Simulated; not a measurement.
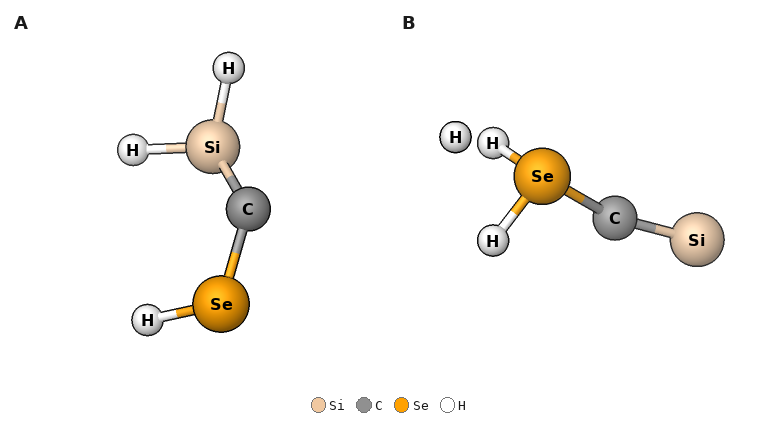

2 stationary structures of one formula. Charge −1, singlet. Geometries: PBE-D4/def2-SVPD. Electronic energies: PBE-D4/def2-SVPD, without zero-point energy. No frequency run is at hand to confirm each as a minimum.

Which structure is the most stable?

Answer. A is lowest (C1); B lies 280.2 kJ/mol above it.

Run times: of two timed runs behind this (inputs of 6 atoms), the shorter took 24 s of wall time and the longer 28 s, on 2 threads of Arm Neoverse V2. The hosts were shared, and the program was a development build.
